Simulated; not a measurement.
# AlH5: one candidate of a structure search, part 2 of 3

Where does this trial cell of AlH5 go when cell and atoms are let free?

DFT PBE, scalar-relativistic, plane waves, PAW. Earlier steps stand in the parts before.

## (3) Coarse relaxation

input.yaml

```yaml
crystal:
  lattice:
    - [0.0, 2.97817831, 2.97817831]
    - [2.97817831, 0.0, 2.97817831]
    - [2.97817831, 2.97817831, 0.0]
  atoms:
    - { symbol: Al, position: [0.0, 0.0, 0.0] }
    - { symbol: H, position: [0.375, 0.375, 0.875] }
    - { symbol: H, position: [0.375, 0.875, 0.375] }
    - { symbol: H, position: [0.875, 0.375, 0.375] }
    - { symbol: H, position: [0.375, 0.375, 0.375] }
    - { symbol: H, position: [0.75, 0.75, 0.75] }
basis:
  ecutwfc: 420
kpoints:
  mp_grid: { grid: [6, 6, 6] }
hamiltonian:
  xc: pbe
scf:
  occupations: { method: gaussian, width: 0.1 }
  lower_state_search: "off"
output:
  forces: true
  stress: true
  eigenvalues: true
relax:
  adjacent_minimum: "off"
  f_tol: 0.04
  max_steps: 70
  cell: { stress_tol: 0.4 }
```

Command:

```bash
> dft run input.yaml --threads 1 --pin off --max-ram 2560MiB --backend cpu --events-out ev --progress --plain --runs-dir out
```

Log:

```text
Warning: RAYON_NUM_THREADS=1 ignored (pool sized by the plan → 1); use --threads N
Engine: dft, x86_64-unknown-linux-gnu
Pseudopotentials: kind: paw
Pseudopotential: Al, paw, valence charge 3, recommended cutoff 420 eV (normal), Al.paw
Pseudopotential: H, paw, valence charge 1, recommended cutoff 420 eV (normal), H.paw
Functional definition: PBE
  parameter kappa = 0.804
  parameter beta = 0.06672455060314922
  exchange = pbe_x(kappa = kappa, mu = beta*pi^2/3)
  correlation = pbe_c(beta = beta)
Crystal: 6 atoms, lattice volume = 52.830 Å³
Basis set: ecut = 420 eV, 1037 PW (Γ), exchange–correlation on 60×60×60 points (8 copies of the dense FFT grid, shifted against one another)
Bands: 10, of which v1, the nominal top of the filled ones, is band 4 counted from 1 (3 counted from 0)
Symmetry: 24 space group operations
Space group: F-43m (ITA 216), of the structure as read, at distance tolerance 3.8e-5 Å
k-points: 16 of 216 (time reversal used)
Non-local potential: Al, projectors of the file, l = 0: 2, l = 1: 2, l = 2: 1
Non-local potential: H, projectors of the file, l = 0: 2, l = 1: 1
PAW form: soft (Blöchl's): semilocal exchange-correlation on the pseudo side does not see the compensation charge
PAW one-centre angular grid: Al, 110 points (default); XC on 64 Gauss nodes
PAW one-centre angular grid: H, 110 points (default); XC on 64 Gauss nodes
Initial density: superposition of atomic densities (neutral atoms: chi_scale 0, normalization atom), corrected by the library's trained network
Initial wavefunctions: pseudopotential atomic-orbital guess
Functional: x = pbe(κ = 0.804, μ = 0.2195149727645171), c = pbe(β = 0.06672455060314922)
SCF iter   1: F=—  HF=-609.497277 eV  |F-HF|=—  |Δ(HF+E_count)|=         —  Δρ=7.24e-3  dr2=3.90e-2  ethr=1.77e-3  ⟨swp⟩=5.4  Hψ=1114  notcnv=0
preconditioner: auto → none  [metal: Δε(μ)=0.043 eV  Ē_g=8.332 eV  σ=0.100 eV  W_gap=0.23  n_scr=8 (ndim 8)  ℏωp=14.4 eV  f_vac=0.000  D(μ)=2.10/eV (n_scr^D=14)  sad-step TF]
SCF iter   2: F=—  HF=-609.493969 eV  |F-HF|=—  |Δ(HF+E_count)|=   3.31e-3  Δρ=4.93e-3  dr2=1.70e-2  ethr=4.87e-4  ⟨swp⟩=1.0  Hψ=288  notcnv=0
SCF iter   3: F=—  HF=-609.490708 eV  |F-HF|=—  |Δ(HF+E_count)|=   3.26e-3  Δρ=6.65e-4  dr2=1.39e-4  ethr=2.13e-4  ⟨swp⟩=1.0  Hψ=144  notcnv=0
SCF iter   4: F=—  HF=-609.490842 eV  |F-HF|=—  |Δ(HF+E_count)|=   1.34e-4  Δρ=7.66e-5  dr2=4.74e-6  ethr=1.74e-6  ⟨swp⟩=2.6  Hψ=206  notcnv=0
SCF iter   5: F=—  HF=-609.490837 eV  |F-HF|=—  |Δ(HF+E_count)|=   5.62e-6  Δρ=8.59e-6  dr2=7.89e-8  ethr=5.92e-8  ⟨swp⟩=1.6  Hψ=162  notcnv=0
SCF iter   6: F=-609.490837 eV  HF=-609.490837 eV  |F-HF|=6.39e-10  |Δ(HF+E_count)|=   6.34e-9  Δρ=1.15e-6  dr2=2.80e-10  ethr=9.86e-10  ⟨swp⟩=4.8  Hψ=737  notcnv=0
SCF 1 converged in 6 iterations: F = -609.490837 eV  dr2 = 2.80e-10
relax step   1: F+E_penalty+E_count = -609.49083667 eV  Δ(F+E_penalty+E_count) = +0.000e0 eV  max|allowed force component| = 1.185e-2 eV/Å  Δτ_max = 0.0000 Å  P = -19.601 GPa  Ω = 52.830 Å³  (6 SCF iters, dr2 threshold 1.00e-7 eV, accepted)
Crystal: 6 atoms, lattice volume = 45.474 Å³
Basis set: ecut = 420 eV, 893 PW (Γ), exchange–correlation on 60×60×60 points (8 copies of the dense FFT grid, shifted against one another)
Initial density: handed on by an earlier stage of this run
Initial wavefunctions: those handed on with the density
iter 1 solved again at ethr=2.42e-4 eV; its pass at ethr=3.10e-3 eV (dr2=1.94e-2 eV) is discarded
SCF iter   1: F=—  HF=-610.395813 eV  |F-HF|=—  |Δ(HF+E_count)|=         —  Δρ=5.64e-3  dr2=1.70e-2  ethr=2.42e-4  ⟨swp⟩=1.0  Hψ=1343  notcnv=0
preconditioner: auto → none  [metal: Δε(μ)=0.005 eV  Ē_g=9.318 eV  σ=0.100 eV  W_gap=0.03  n_scr=8 (ndim 8)  ℏωp=15.6 eV  f_vac=0.000  D(μ)=2.34/eV (n_scr^D=14)]
SCF iter   2: F=—  HF=-610.391799 eV  |F-HF|=—  |Δ(HF+E_count)|=   4.01e-3  Δρ=2.77e-3  dr2=3.68e-3  ethr=2.12e-4  ⟨swp⟩=1.0  Hψ=160  notcnv=0
SCF iter   3: F=—  HF=-610.390744 eV  |F-HF|=—  |Δ(HF+E_count)|=   1.05e-3  Δρ=2.78e-4  dr2=2.54e-5  ethr=4.60e-5  ⟨swp⟩=1.0  Hψ=160  notcnv=0
SCF iter   4: F=—  HF=-610.390753 eV  |F-HF|=—  |Δ(HF+E_count)|=   8.38e-6  Δρ=5.87e-5  dr2=8.55e-7  ethr=3.17e-7  ⟨swp⟩=2.5  Hψ=220  notcnv=0
iter 5 did not close the SCF: its close was put off for the readings that it lacked (scf_convergence_deferred on its scf_iter line)
SCF iter   5: F=-610.390753 eV  HF=-610.390753 eV  |F-HF|=7.65e-9  |Δ(HF+E_count)|=   6.11e-7  Δρ=8.31e-6  dr2=2.61e-8  ethr=1.07e-8  ⟨swp⟩=2.0  Hψ=220  notcnv=0
SCF iter   6: F=-610.390753 eV  HF=-610.390753 eV  |F-HF|=1.56e-10  |Δ(HF+E_count)|=   1.23e-9  Δρ=1.07e-6  dr2=4.35e-10  ethr=3.26e-10  ⟨swp⟩=1.8  Hψ=441  notcnv=0
SCF 2 converged in 6 iterations: F = -610.390753 eV  dr2 = 4.35e-10
relax step   2: F+E_penalty+E_count = -610.39075341 eV  Δ(F+E_penalty+E_count) = -8.999e-1 eV  max|allowed force component| = 1.279e-3 eV/Å  Δτ_max = 0.0018 Å  P = -18.886 GPa  Ω = 45.474 Å³  energy of the carried Pulay correction = +7.948e-3 eV  (6 SCF iters, dr2 threshold 6.00e-7 eV, accepted)
Crystal: 6 atoms, lattice volume = 38.830 Å³
Basis set: ecut = 420 eV, 749 PW (Γ), exchange–correlation on 60×60×60 points (8 copies of the dense FFT grid, shifted against one another)
iter 1 solved again at ethr=4.75e-4 eV; its pass at ethr=3.10e-3 eV (dr2=3.80e-2 eV) is discarded
SCF iter   1: F=—  HF=-611.139963 eV  |F-HF|=—  |Δ(HF+E_count)|=         —  Δρ=9.03e-3  dr2=3.49e-2  ethr=4.75e-4  ⟨swp⟩=1.0  Hψ=1331  notcnv=0
preconditioner: auto → none  [metal: Δε(μ)=0.084 eV  Ē_g=10.460 eV  σ=0.100 eV  W_gap=0.44  n_scr=8 (ndim 8)  ℏωp=16.9 eV  f_vac=0.000  D(μ)=2.70/eV (n_scr^D=26)]
SCF iter   2: F=—  HF=-611.131262 eV  |F-HF|=—  |Δ(HF+E_count)|=   8.70e-3  Δρ=4.43e-3  dr2=7.52e-3  ethr=4.36e-4  ⟨swp⟩=1.0  Hψ=160  notcnv=0
SCF iter   3: F=—  HF=-611.129043 eV  |F-HF|=—  |Δ(HF+E_count)|=   2.22e-3  Δρ=4.78e-4  dr2=5.90e-5  ethr=9.40e-5  ⟨swp⟩=1.2  Hψ=172  notcnv=0
SCF iter   4: F=—  HF=-611.129060 eV  |F-HF|=—  |Δ(HF+E_count)|=   1.65e-5  Δρ=1.37e-4  dr2=3.88e-6  ethr=7.38e-7  ⟨swp⟩=1.9  Hψ=202  notcnv=0
iter 5 did not close the SCF: its close was put off for the readings that it lacked (scf_convergence_deferred on its scf_iter line)
SCF iter   5: F=-611.129061 eV  HF=-611.129061 eV  |F-HF|=1.40e-8  |Δ(HF+E_count)|=   1.54e-6  Δρ=1.71e-5  dr2=7.83e-8  ethr=4.85e-8  ⟨swp⟩=1.7  Hψ=199  notcnv=0
SCF iter   6: F=-611.129061 eV  HF=-611.129061 eV  |F-HF|=7.42e-10  |Δ(HF+E_count)|=   1.02e-8  Δρ=2.21e-6  dr2=1.81e-9  ethr=9.79e-10  ⟨swp⟩=1.4  Hψ=446  notcnv=0
SCF 3 converged in 6 iterations: F = -611.129061 eV  dr2 = 1.81e-9
relax step   3: F+E_penalty+E_count = -611.12906149 eV  Δ(F+E_penalty+E_count) = -7.383e-1 eV  max|allowed force component| = 5.494e-3 eV/Å  Δτ_max = 0.0029 Å  P = -15.709 GPa  Ω = 38.830 Å³  energy of the carried Pulay correction = +1.623e-2 eV  (6 SCF iters, dr2 threshold 6.00e-7 eV, accepted)
Crystal: 6 atoms, lattice volume = 32.792 Å³
Basis set: ecut = 420 eV, 645 PW (Γ), exchange–correlation on 60×60×60 points (8 copies of the dense FFT grid, shifted against one another)
iter 1 solved again at ethr=6.27e-4 eV; its pass at ethr=3.10e-3 eV (dr2=5.02e-2 eV) is discarded
SCF iter   1: F=—  HF=-611.602348 eV  |F-HF|=—  |Δ(HF+E_count)|=         —  Δρ=1.19e-2  dr2=4.73e-2  ethr=6.27e-4  ⟨swp⟩=1.1  Hψ=1322  notcnv=0
preconditioner: auto → none  [metal: Δε(μ)=0.033 eV  Ē_g=11.807 eV  σ=0.100 eV  W_gap=0.19  n_scr=8 (ndim 8)  ℏωp=18.3 eV  f_vac=0.000  D(μ)=2.86/eV (n_scr^D=26)]
SCF iter   2: F=—  HF=-611.591199 eV  |F-HF|=—  |Δ(HF+E_count)|=   1.11e-2  Δρ=5.84e-3  dr2=9.87e-3  ethr=5.91e-4  ⟨swp⟩=1.0  Hψ=160  notcnv=0
SCF iter   3: F=—  HF=-611.588414 eV  |F-HF|=—  |Δ(HF+E_count)|=   2.79e-3  Δρ=6.88e-4  dr2=8.91e-5  ethr=1.23e-4  ⟨swp⟩=1.1  Hψ=162  notcnv=0
SCF iter   4: F=—  HF=-611.588437 eV  |F-HF|=—  |Δ(HF+E_count)|=   2.32e-5  Δρ=1.54e-4  dr2=3.90e-6  ethr=1.11e-6  ⟨swp⟩=1.9  Hψ=212  notcnv=0
iter 5 did not close the SCF: its close was put off for the readings that it lacked (scf_convergence_deferred on its scf_iter line)
SCF iter   5: F=-611.588438 eV  HF=-611.588438 eV  |F-HF|=4.38e-8  |Δ(HF+E_count)|=   1.53e-6  Δρ=2.15e-5  dr2=1.26e-7  ethr=4.87e-8  ⟨swp⟩=1.9  Hψ=213  notcnv=0
SCF iter   6: F=-611.588438 eV  HF=-611.588438 eV  |F-HF|=7.36e-11  |Δ(HF+E_count)|=   5.96e-9  Δρ=2.76e-6  dr2=1.58e-9  ethr=1.58e-9  ⟨swp⟩=1.2  Hψ=462  notcnv=0
SCF 4 converged in 6 iterations: F = -611.588438 eV  dr2 = 1.58e-9
relax step   4: F+E_penalty+E_count = -611.58843846 eV  Δ(F+E_penalty+E_count) = -4.594e-1 eV  max|allowed force component| = 4.389e-2 eV/Å  Δτ_max = 0.0036 Å  P = -6.866 GPa  Ω = 32.792 Å³  energy of the carried Pulay correction = +2.487e-2 eV  (6 SCF iters, dr2 threshold 6.00e-7 eV, accepted)
Crystal: 6 atoms, lattice volume = 30.210 Å³
Basis set: ecut = 420 eV, 609 PW (Γ), exchange–correlation on 60×60×60 points (8 copies of the dense FFT grid, shifted against one another)
iter 1 solved again at ethr=2.08e-4 eV; its pass at ethr=3.10e-3 eV (dr2=1.66e-2 eV) is discarded
SCF iter   1: F=—  HF=-611.664953 eV  |F-HF|=—  |Δ(HF+E_count)|=         —  Δρ=7.39e-3  dr2=1.63e-2  ethr=2.08e-4  ⟨swp⟩=1.2  Hψ=1297  notcnv=0
preconditioner: auto → none  [metal: Δε(μ)=0.085 eV  Ē_g=12.499 eV  σ=0.100 eV  W_gap=0.45  n_scr=0 (ndim 8)  ℏωp=19.1 eV  f_vac=0.000  D(μ)=2.25/eV (n_scr^D=26)]
SCF iter   2: F=—  HF=-611.660841 eV  |F-HF|=—  |Δ(HF+E_count)|=   4.11e-3  Δρ=3.59e-3  dr2=3.42e-3  ethr=2.04e-4  ⟨swp⟩=1.0  Hψ=160  notcnv=0
SCF iter   3: F=—  HF=-611.659830 eV  |F-HF|=—  |Δ(HF+E_count)|=   1.01e-3  Δρ=3.35e-4  dr2=1.55e-5  ethr=4.27e-5  ⟨swp⟩=1.2  Hψ=171  notcnv=0
SCF iter   4: F=—  HF=-611.659838 eV  |F-HF|=—  |Δ(HF+E_count)|=   7.31e-6  Δρ=4.87e-5  dr2=3.91e-7  ethr=1.94e-7  ⟨swp⟩=2.2  Hψ=220  notcnv=0
iter 5 did not close the SCF: its close was put off for the readings that it lacked (scf_convergence_deferred on its scf_iter line)
SCF iter   5: F=-611.659838 eV  HF=-611.659838 eV  |F-HF|=2.85e-10  |Δ(HF+E_count)|=   9.33e-8  Δρ=2.90e-6  dr2=1.97e-9  ethr=4.88e-9  ⟨swp⟩=1.9  Hψ=209  notcnv=0
SCF iter   6: F=-611.659838 eV  HF=-611.659838 eV  |F-HF|=3.72e-11  |Δ(HF+E_count)|=  9.15e-10  Δρ=5.12e-7  dr2=7.38e-11  ethr=2.47e-11  ⟨swp⟩=1.1  Hψ=454  notcnv=0
SCF 5 converged in 6 iterations: F = -611.659838 eV  dr2 = 7.38e-11
relax step   5: F+E_penalty+E_count = -611.65983781 eV  Δ(F+E_penalty+E_count) = -7.140e-2 eV  max|allowed force component| = 3.410e-2 eV/Å  Δτ_max = 0.0289 Å  P = -0.129 GPa  Ω = 30.210 Å³  energy of the carried Pulay correction = +2.894e-2 eV  (6 SCF iters, dr2 threshold 6.00e-7 eV, accepted)
Crystal: 6 atoms, lattice volume = 30.153 Å³
iter 1 solved again at ethr=2.48e-4 eV; its pass at ethr=3.10e-3 eV (dr2=1.98e-2 eV) is discarded
SCF iter   1: F=—  HF=-611.658674 eV  |F-HF|=—  |Δ(HF+E_count)|=         —  Δρ=7.50e-3  dr2=1.96e-2  ethr=2.48e-4  ⟨swp⟩=1.2  Hψ=1323  notcnv=0
preconditioner: auto → none  [metal: Δε(μ)=0.046 eV  Ē_g=12.532 eV  σ=0.100 eV  W_gap=0.25  n_scr=0 (ndim 8)  ℏωp=19.1 eV  f_vac=0.000  D(μ)=2.47/eV (n_scr^D=26)]
SCF iter   2: F=—  HF=-611.652819 eV  |F-HF|=—  |Δ(HF+E_count)|=   5.85e-3  Δρ=2.68e-3  dr2=1.88e-3  ethr=2.45e-4  ⟨swp⟩=1.1  Hψ=165  notcnv=0
SCF iter   3: F=—  HF=-611.652379 eV  |F-HF|=—  |Δ(HF+E_count)|=   4.40e-4  Δρ=4.84e-4  dr2=2.76e-5  ethr=2.35e-5  ⟨swp⟩=1.9  Hψ=214  notcnv=0
SCF iter   4: F=—  HF=-611.652395 eV  |F-HF|=—  |Δ(HF+E_count)|=   1.59e-5  Δρ=4.60e-5  dr2=3.30e-7  ethr=3.45e-7  ⟨swp⟩=1.9  Hψ=217  notcnv=0
SCF iter   5: F=—  HF=-611.652395 eV  |F-HF|=—  |Δ(HF+E_count)|=   3.72e-7  Δρ=7.20e-6  dr2=5.19e-9  ethr=4.12e-9  ⟨swp⟩=2.0  Hψ=204  notcnv=0
SCF iter   6: F=-611.652395 eV  HF=-611.652395 eV  |F-HF|=1.43e-11  |Δ(HF+E_count)|=   4.94e-9  Δρ=6.42e-7  dr2=6.87e-11  ethr=4.80e-11  ⟨swp⟩=3.3  Hψ=418  notcnv=0
SCF 6 converged in 6 iterations: F = -611.652395 eV  dr2 = 6.87e-11
relax step   6: F+E_penalty+E_count = -611.65239454 eV  Δ(F+E_penalty+E_count) = +7.443e-3 eV  max|allowed force component| = 4.985e-2 eV/Å  Δτ_max = 0.0815 Å  P = -0.022 GPa  Ω = 30.153 Å³  energy of the carried Pulay correction = +2.903e-2 eV  (6 SCF iters, rejected (line search))
Crystal: 6 atoms, lattice volume = 30.157 Å³
iter 1 solved again at ethr=1.15e-4 eV; its pass at ethr=3.10e-3 eV (dr2=9.20e-3 eV) is discarded
SCF iter   1: F=—  HF=-611.664672 eV  |F-HF|=—  |Δ(HF+E_count)|=         —  Δρ=5.17e-3  dr2=9.31e-3  ethr=1.15e-4  ⟨swp⟩=1.1  Hψ=1230  notcnv=0
preconditioner: auto → none  [metal: Δε(μ)=0.069 eV  Ē_g=12.491 eV  σ=0.100 eV  W_gap=0.37  n_scr=0 (ndim 8)  ℏωp=19.1 eV  f_vac=0.000  D(μ)=2.38/eV (n_scr^D=26)]
SCF iter   2: F=—  HF=-611.661942 eV  |F-HF|=—  |Δ(HF+E_count)|=   2.73e-3  Δρ=1.99e-3  dr2=1.06e-3  ethr=1.15e-4  ⟨swp⟩=1.1  Hψ=162  notcnv=0
SCF iter   3: F=—  HF=-611.661685 eV  |F-HF|=—  |Δ(HF+E_count)|=   2.58e-4  Δρ=3.57e-4  dr2=1.77e-5  ethr=1.33e-5  ⟨swp⟩=1.9  Hψ=212  notcnv=0
SCF iter   4: F=—  HF=-611.661689 eV  |F-HF|=—  |Δ(HF+E_count)|=   4.85e-6  Δρ=3.95e-5  dr2=2.59e-7  ethr=2.22e-7  ⟨swp⟩=1.5  Hψ=182  notcnv=0
SCF iter   5: F=—  HF=-611.661690 eV  |F-HF|=—  |Δ(HF+E_count)|=   3.81e-7  Δρ=4.46e-6  dr2=1.76e-9  ethr=3.23e-9  ⟨swp⟩=1.8  Hψ=194  notcnv=0
SCF iter   6: F=-611.661690 eV  HF=-611.661690 eV  |F-HF|=6.71e-12  |Δ(HF+E_count)|=   2.34e-9  Δρ=3.22e-7  dr2=2.25e-11  ethr=2.21e-11  ⟨swp⟩=1.1  Hψ=452  notcnv=0
SCF 7 converged in 6 iterations: F = -611.661690 eV  dr2 = 2.25e-11
relax step   7: F+E_penalty+E_count = -611.66168976 eV  Δ(F+E_penalty+E_count) = -1.852e-3 eV  max|allowed force component| = 1.356e-2 eV/Å  Δτ_max = 0.0331 Å  P = -0.062 GPa  Ω = 30.157 Å³  energy of the carried Pulay correction = +2.903e-2 eV  (6 SCF iters, accepted)
Basis set: ecut = 420 eV, 609 PW (Γ), exchange–correlation on 48×48×48 points (8 copies of the dense FFT grid, shifted against one another)
Initial wavefunctions: pseudopotential atomic-orbital guess (no wavefunctions were taken with the density)
iter 1 solved again at ethr=2.16e-7 eV; its pass at ethr=3.10e-3 eV (dr2=1.73e-5 eV) is discarded
SCF iter   1: F=—  HF=-611.652602 eV  |F-HF|=—  |Δ(HF+E_count)|=         —  Δρ=8.07e-4  dr2=1.83e-5  ethr=2.16e-7  ⟨swp⟩=1.9  Hψ=1390  notcnv=0
preconditioner: auto → none  [metal: Δε(μ)=0.048 eV  Ē_g=12.497 eV  σ=0.100 eV  W_gap=0.27  n_scr=0 (ndim 8)  ℏωp=19.1 eV  f_vac=0.000  D(μ)=2.61/eV (n_scr^D=26)]
SCF iter   2: F=—  HF=-611.652736 eV  |F-HF|=—  |Δ(HF+E_count)|=   1.33e-4  Δρ=4.09e-4  dr2=4.46e-6  ethr=2.16e-7  ⟨swp⟩=2.0  Hψ=221  notcnv=0
SCF iter   3: F=—  HF=-611.652773 eV  |F-HF|=—  |Δ(HF+E_count)|=   3.70e-5  Δρ=1.07e-5  dr2=1.05e-8  ethr=5.58e-8  ⟨swp⟩=2.0  Hψ=222  notcnv=0
SCF iter   4: F=—  HF=-611.652773 eV  |F-HF|=—  |Δ(HF+E_count)|=   5.01e-7  Δρ=1.19e-6  dr2=3.16e-10  ethr=1.31e-10  ⟨swp⟩=2.6  Hψ=233  notcnv=0
iter 5 did not close the SCF: its close was put off for the readings that it lacked (scf_convergence_deferred on its scf_iter line)
SCF iter   5: F=-611.652773 eV  HF=-611.652773 eV  |F-HF|=1.14e-13  |Δ(HF+E_count)|=  1.74e-11  Δρ=8.41e-8  dr2=1.82e-12  ethr=3.95e-12  ⟨swp⟩=1.9  Hψ=219  notcnv=0
SCF iter   6: F=-611.652773 eV  HF=-611.652773 eV  |F-HF|=3.41e-13  |Δ(HF+E_count)|=  3.41e-13  Δρ=1.37e-8  dr2=2.52e-14  ethr=1.00e-12  ⟨swp⟩=1.0  Hψ=384  notcnv=0
SCF 8 converged in 6 iterations: F = -611.652773 eV  dr2 = 2.52e-14
relax step   8: F+E_penalty+E_count = -611.65277308 eV  Δ(F+E_penalty+E_count) = +8.917e-3 eV  max|allowed force component| = 1.578e-2 eV/Å  Δτ_max = 0.0000 Å  P = -0.290 GPa  Ω = 30.157 Å³  stress off target by 2.90e-1 GPa  SCF on the basis re-selected at this cell (its energy is not comparable with the rows above)  (6 SCF iters)
basis re-selected at this cell: Δ(F+E_penalty+E_count) = +8.917e-3 eV, ΔP = -0.228 GPa vs the last step (what re-selecting the basis moved, of the pressure what is left beyond the Pulay correction that the steps carried, after the strain that the cell walked since its last selection, with what the two solves' SCF thresholds leave and, on support functions, any second-order correction that the steps lacked; it is no measure of the basis error at this ecutwfc). The dense FFT grid was sized anew with the basis: this SCF ran on 24×24×24 points, the steps before it on 30×30×30, so part of this shift can come from that change (see relax.cell in the input reference). This SCF's stress stands 2.90e-1 GPa from its target on what of the cell is left free (relax.cell.stress_tol is 4.00e-1 GPa) and its largest allowed force component is 1.58e-2 eV/Å (relax.f_tol is 4.00e-2 eV/Å): within both
SCF converged after 6 iterations
Free energy (F): -611.652773 eV
Harris-Foulkes:  -611.652773 eV  (|F-HF|=3.41e-13)
Internal energy: -611.639705 eV  (E = F + TS)
E sigma→0 (E₀):  -611.646239 eV
Entropy (-TS):   -0.013068 eV (-2.178 meV/atom)
Fermi energy:    5.858019 eV
--- Per-component energies (eV) ---
  E_band       = 3.339370
  E_kinetic    = 89.366247
  E_local      = -18.329687  (includes V_loc(G=0)·N_el)
  E_nonlocal   = 15.613297
  E_hartree    = 4.829741
  E_xc         = -84.402705
  E_vxc        = -87.130506  (∫ρ·V_xc dr)
  E_paw        = -469.003728  (= ΣΔE_a)
  E_vpaw       = -5.834407  (= ΣTr[D̂ρ^β])
  E_aug_tail   = -0.005057  (compensation charges beyond the density's cutoff)
  E_ewald      = -149.707814
  E_smearing   = -0.013068  (= −TS)
  E_closure    = 0.000000  (closes the sum)
  Σ components = -611.652773   (vs F -611.652773, Δ=0.00e0)
--- Forces (eV/Å), atoms counted from 1 ---
  atom   1  Al     0.00000000     0.00000000    -0.00000000
  atom   2  H      0.01578360     0.01578360    -0.01578360
  atom   3  H      0.01578360    -0.01578360     0.01578360
  atom   4  H     -0.01578360     0.01578360     0.01578360
  atom   5  H     -0.01578360    -0.01578360    -0.01578360
  atom   6  H      0.00000000    -0.00000000     0.00000000
  max |Σ_I F_I| component: 1.50e-17 eV/Å
--- Stress (GPa, compression-positive) ---
       -0.289699      -0.000000      -0.000000
       -0.000000      -0.289699       0.000000
       -0.000000       0.000000      -0.289699
  P = ⅓ Tr σ = -0.2897 GPa (-2.897 kbar)
--- Band table (eV; the first three rows and the last of 16) ---
  k-point 0: bands = ["-8.0577", "6.2387", "6.9537", "6.9537", "6.9537", "11.6670", "11.6670", "11.6670", "13.1128", "15.8304"]
  k-point 1: bands = ["-7.5697", "3.7005", "6.3335", "6.6210", "6.6210", "11.8180", "12.0056", "12.0056", "14.1702", "14.1702"]
  k-point 2: bands = ["-6.1296", "-0.2379", "6.0141", "6.1811", "6.1811", "10.6511", "10.7950", "10.7950", "16.2884", "16.2884"]
  k-point 15: bands = ["-1.9073", "-1.8958", "0.0886", "1.6821", "6.8227", "8.7844", "13.8922", "14.4228", "19.1360", "21.4628"]
--- Relaxed structure (7 steps of the walk, 6 accepted, 1 SCFs on fresh bases) ---
  F+E_penalty+E_count = -611.65277308 eV   max|allowed force component| = 1.578e-2 eV/Å   (the final SCF, on the basis selected at the relaxed cell)
  cell:  # Å, volume = 30.1574 Å³
    - [-2.3100397689665856e-33, 2.470517834590713, 2.470517834590713]
    - [2.470517834590713, -1.0801824632794503e-33, 2.470517834590713]
    - [2.470517834590713, 2.470517834590713, -5.025910610900128e-33]
  atoms:
    - { symbol: Al, position: [-5.460731660248565e-19, 1.2134959244996805e-19, 6.674227584748248e-19] }
    - { symbol: H, position: [0.3814729592857942, 0.3814729592857942, 0.8555811221426171] }
    - { symbol: H, position: [0.3814729592857942, 0.8555811221426171, 0.38147295928579417] }
    - { symbol: H, position: [0.8555811221426171, 0.3814729592857942, 0.38147295928579417] }
    - { symbol: H, position: [0.3814729592857942, 0.3814729592857942, 0.3814729592857942] }
    - { symbol: H, position: [0.7499999999999999, 0.7499999999999999, 0.7499999999999999] }
```

Run time: 10 s. Hardware: 1 thread of Intel Xeon at 2.70GHz, shared host; peak memory 0.32 GiB.

Step by step:

| step | E - E(step 1) (eV/cell) | largest force component (eV/Å) | pressure (GPa) | volume (Å³) |
| --- | --- | --- | --- | --- |
| 1 | 0.0000 | 0.0119 | -19.60 | 52.83 |
| 2 | -0.8999 | 0.0013 | -18.89 | 45.47 |
| 3 | -1.6382 | 0.0055 | -15.71 | 38.83 |
| 4 | -2.0976 | 0.0439 | -6.87 | 32.79 |
| 5 | -2.1690 | 0.0341 | -0.13 | 30.21 |
| 6 | -2.1616 | 0.0498 | -0.02 | 30.15 |
| 7 | -2.1709 | 0.0136 | -0.06 | 30.16 |
| 8 | -2.1619 | 0.0158 | -0.29 | 30.16 |

Step 1 is the start. Step 8 repeats the geometry before it on a plane-wave basis chosen anew for that cell, so its energy need not be comparable with the rows above. Step 6 was tried and not accepted.

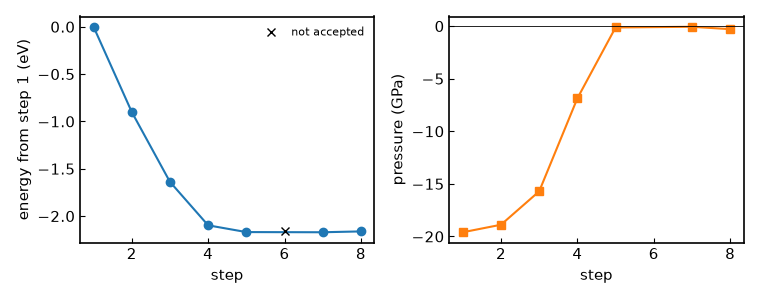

Energy and pressure along the relaxation.

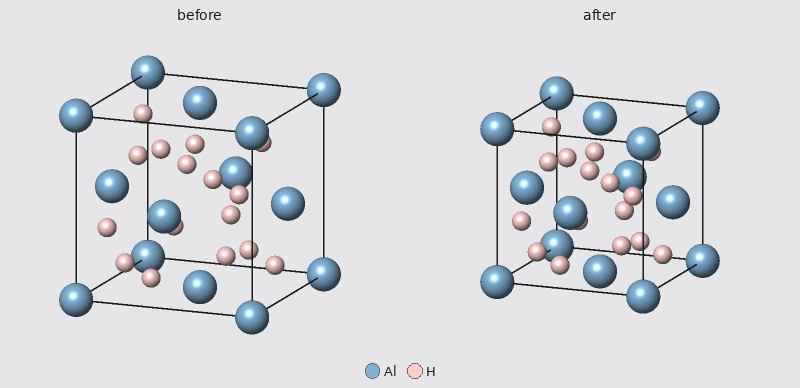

Before and after, at one scale.

Lengths and angles in the start's conventional setting:

|  | before | after | change |
| --- | --- | --- | --- |
| a (Å) | 5.956 | 4.941 | -17.0 % |
| b (Å) | 5.956 | 4.941 | -17.0 % |
| c (Å) | 5.956 | 4.941 | -17.0 % |
| volume (Å³/atom) | 8.81 | 5.03 | -42.9 % |
| shortest distance (Å) | 2.106 | 1.656 | -21.3 % |
| space group (0.01 Å) | F-43m | F-43m | same |

The run keeps the 24 symmetry operations of the start, so it could not have lowered the symmetry.

(Continued in part 3 of 3.)
